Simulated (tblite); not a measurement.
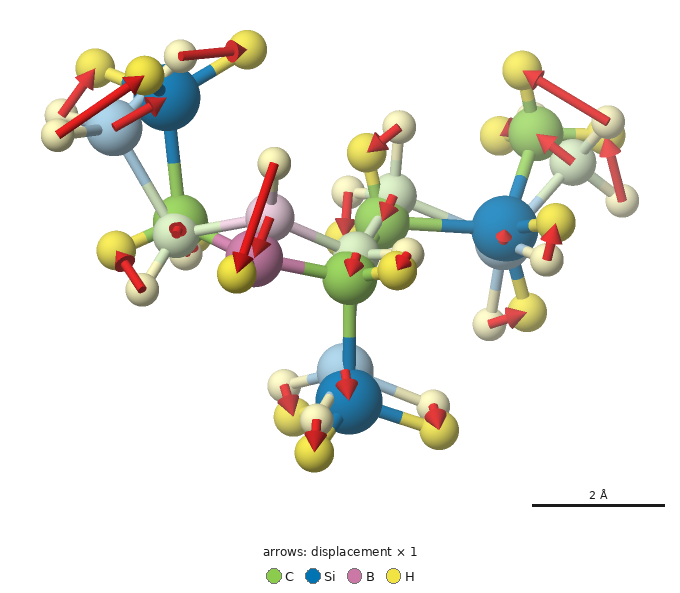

A relaxation of C4H17BSi3. The starting structure is drawn faded, the final one solid; red arrows show the displacements, at their true length. The two geometries are superimposed by the best rigid fit.

A ball-and-stick model, seen at a tilt.

Level of theory: tblite, GFN2-xTB geometry optimisation, gas phase. 

Atoms of which element are displaced furthest, and by how much?

Answer. Hydrogen: up to 1.79 Å, against 0.95 Å for silicon.

What happened in the run?

Answer. The atom that moves furthest after the best rigid fit is an H atom (1.79 Å). By element the largest moves are H 1.79 Å, Si 0.95 Å, C 0.71 Å, B 0.67 Å. Among the contacts that change: Si–Si 3.276 → 3.702 Å, C–Si 1.842 → 1.919 Å, C–H 1.144 → 1.095 Å, C–Si 1.859 → 1.902 Å. Bond angles that change, for instance: Si–C–C 106.5° → 115.8°, Si–C–B 112.2° → 104.2°, H–C–H 113.7° → 107.5°. Among other motions, groups turn about B–C by about 60°, B–C by about 50°, C–Si by about 35°. The energy falls by 0.949 eV in 207 geometry steps. Cost: 3.8 s on 1 thread of Arm Neoverse N1, on a shared host.
